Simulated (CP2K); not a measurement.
# Trifluoroacetonitrile: bond lengths and angles

Trifluoroacetonitrile (C₂NF₃), its geometry optimised with PBE in CP2K.

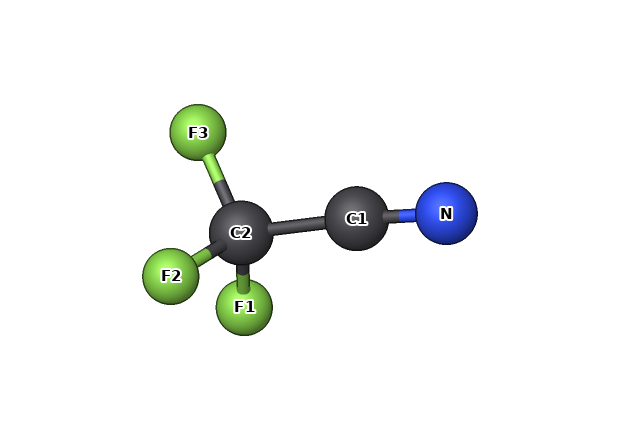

The atoms don't lie in one plane. Among the bonds the shortest is an N–C bond with 1.163 Å, the longest a C–C bond with 1.485 Å. The four neighbours of C2 form a tetrahedron.

```
 bond  length (Å)
 N–C1       1.163
C1–C2       1.485
C2–F1       1.354
C2–F2       1.355
C2–F3       1.362
```

| angle | degrees |
| --- | --- |
| N–C1–C2 | 176.0 |
| C1–C2–F1 | 110.3 |
| C1–C2–F2 | 109.5 |
| C1–C2–F3 | 111.8 |
| F1–C2–F2 | 107.5 |
| F1–C2–F3 | 108.8 |
| F2–C2–F3 | 108.9 |

The run (CP2K, relaxation, PBE, C2F3N, 6 atoms, basis TZV2P-MOLOPT) took 2.8 min on 2 threads of Arm Neoverse V1, shared host.
